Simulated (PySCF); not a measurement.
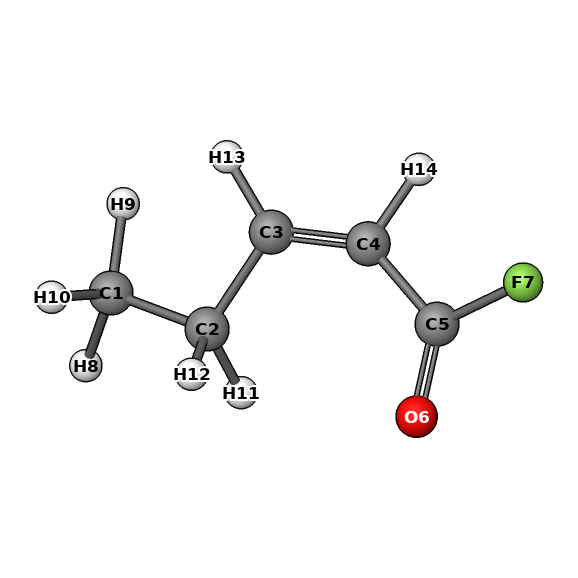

The questions are on isotropic NMR shieldings of the C atoms. Geometry: a distorted geometry made from a computed GFN2-xTB structure, not a minimum. Properties computed with GIAO PBE0/pcSseg-1 NMR shielding, non-relativistic, gas phase (PySCF 2.14.0).

List the isotropic NMR shieldings of the C atoms.

```tsv
atom	σ (ppm)
C1	117.8
C2	150.8
C3	12.7
C4	72.3
C5	22.3
```

The PBE0/pcSseg-1 NMR shielding run behind this (14 atoms in its input) took 56 s of wall time on one thread (processor not recorded).
